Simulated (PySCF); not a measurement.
**Run report: C2H7N, geometry relaxation**

C2H7N, SMILES CNC, computed with PBE0-D3(BJ)/def2-SVPD geometry optimisation, gas phase (PySCF 2.14.0).

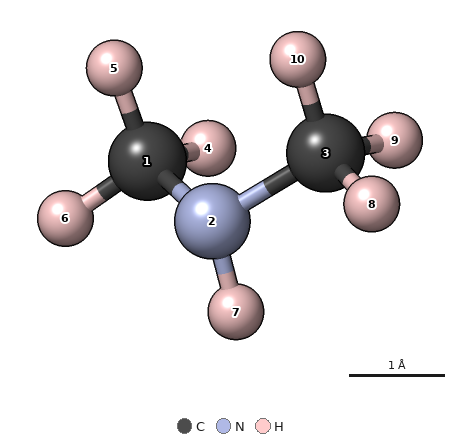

Figure 1. The structure as given in the input (ball-and-stick view, seen at a tilt; atoms are numbered from 1 in the order of the input). Bond lengths as drawn: C–H 1.09 to 1.10 Å, C–N 1.45 Å and H–N 1.02 Å.

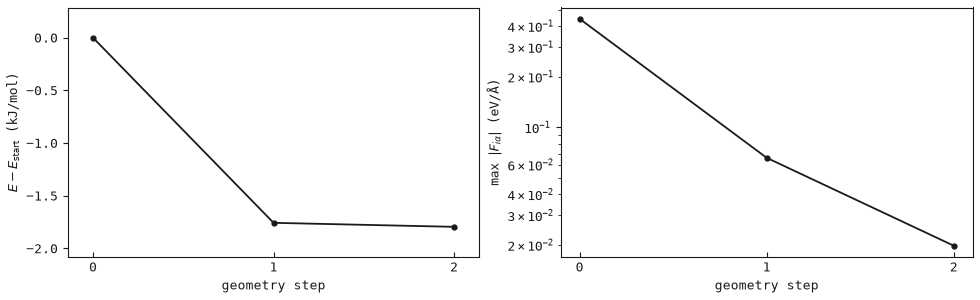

Figure 2. Progress of the relaxation, step by step (steps are counted from 0).

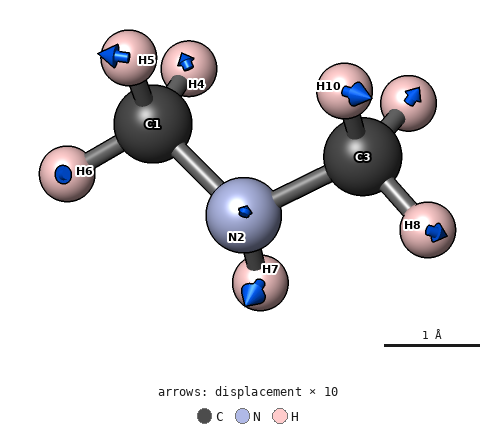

Figure 3. The starting structure with the displacements as blue arrows, magnified 10 times (ball-and-stick view, seen at a tilt). The two geometries are laid on each other by the best rigid fit. The atom that moves furthest after the best rigid fit is H7 (0.044 Å). By element the largest moves are H 0.044 Å, N 0.013 Å, C 0.007 Å. Distances before and after: C1–H5 1.090 → 1.101 Å, C1–H4 1.101 → 1.111 Å, C1–N2 1.448 → 1.443 Å. The energy falls by 1.79 kJ/mol in 2 geometry steps. Largest force component: 0.44 eV/Å at the start, 0.02 eV/Å at the end. (Atoms are counted from 1 in the order of the input.)

The input and output of the run follow.

## Input file
```
{"job": {"xc": "PBE0", "basis": "def2-SVPD", "d3": "d3bj", "grid": 2, "kind": "geom"}, "charge": 0, "multiplicity": 1}
C     -1.201999    -0.136560    -0.023109
N      0.031072     0.073353     0.706429
C      1.165777     0.276655    -0.169776
H     -1.154479    -0.977518    -0.732910
H     -1.430633     0.769756    -0.584747
H     -2.008464    -0.320291     0.684305
H      0.207640    -0.725581     1.309232
H      2.063892     0.397807     0.432767
H      1.324032    -0.548971    -0.881714
H      1.003162     1.191351    -0.740476
```

The first line tells a small driver script what to run in PySCF; the rest is the geometry in Å.

Launched with:
```bash
OMP_NUM_THREADS=1 python <driver script> task.json out
```

## Log
```
step   0  E = -134.91256309  max force = 0.008607
step   1  E = -134.91323211  max force = 0.001284
step   2  E = -134.91324660  max force = 0.000385
optimisation converged
```

## Trajectory as extended XYZ (Å, eV, eV/Å), 3 frames, from step=0 to step=2
```
10
Properties=species:S:1:pos:R:3:forces:R:3 step=0 energy=-3671.15783
C    -1.2020   -0.1366   -0.0231    0.4426   0.0311   0.3126
N     0.0311    0.0733    0.7064    0.0237  -0.2177  -0.1411
C     1.1658    0.2767   -0.1698   -0.3872  -0.1201   0.3672
H    -1.1545   -0.9775   -0.7329   -0.0300  -0.1828  -0.2072
H    -1.4306    0.7698   -0.5847   -0.1750   0.2363  -0.1914
H    -2.0085   -0.3203    0.6843   -0.3279  -0.0376   0.1370
H     0.2076   -0.7256    1.3092   -0.0119   0.0951   0.0478
H     2.0639    0.3978    0.4328    0.3413   0.0774   0.0945
H     1.3240   -0.5490   -0.8817    0.0666  -0.1617  -0.2103
H     1.0032    1.1913   -0.7405    0.0577   0.2800  -0.2092
10
Properties=species:S:1:pos:R:3:forces:R:3 step=1 energy=-3671.17604
C    -1.2144   -0.1476   -0.0305   -0.0615   0.0200  -0.0526
N     0.0165    0.0790    0.6847    0.0134  -0.0660   0.0166
C     1.1554    0.2700   -0.1781    0.0436   0.0385  -0.0602
H    -1.1710   -0.9963   -0.7480    0.0026   0.0247   0.0261
H    -1.4741    0.7543   -0.6080   -0.0046  -0.0290   0.0143
H    -2.0364   -0.3354    0.6743    0.0237   0.0045  -0.0058
H     0.1903   -0.6758    1.3391   -0.0012   0.0136   0.0248
H     2.0704    0.3912    0.4184   -0.0246  -0.0046  -0.0025
H     1.3191   -0.5591   -0.9011   -0.0076   0.0235   0.0261
H     1.0195    1.1924   -0.7655    0.0161  -0.0251   0.0134
10
Properties=species:S:1:pos:R:3:forces:R:3 step=2 energy=-3671.17643
C    -1.2167   -0.1476   -0.0314   -0.0022   0.0012  -0.0037
N     0.0168    0.0765    0.6822    0.0023  -0.0198  -0.0192
C     1.1574    0.2708   -0.1794    0.0010   0.0022  -0.0036
H    -1.1758   -0.9965   -0.7471    0.0004   0.0019   0.0029
H    -1.4787    0.7529   -0.6084    0.0039   0.0000   0.0058
H    -2.0353   -0.3344    0.6765    0.0017  -0.0011   0.0024
H     0.1903   -0.6758    1.3398   -0.0024   0.0167   0.0036
H     2.0693    0.3914    0.4207   -0.0009  -0.0020   0.0025
H     1.3235   -0.5573   -0.9013   -0.0011   0.0018   0.0027
H     1.0244    1.1930   -0.7662   -0.0027  -0.0010   0.0066
```

## Summary

```csv
quantity,value
outcome,converged
total energy,−134.913247 hartree
dipole moment,0.92 D
point group,Cs
hardware,"1 CPU thread, shared host"
wall time,8.4 s
peak memory,0.55 GiB
```

Hardware: one thread of Intel Xeon 6975P-C. The machine was shared with other jobs.
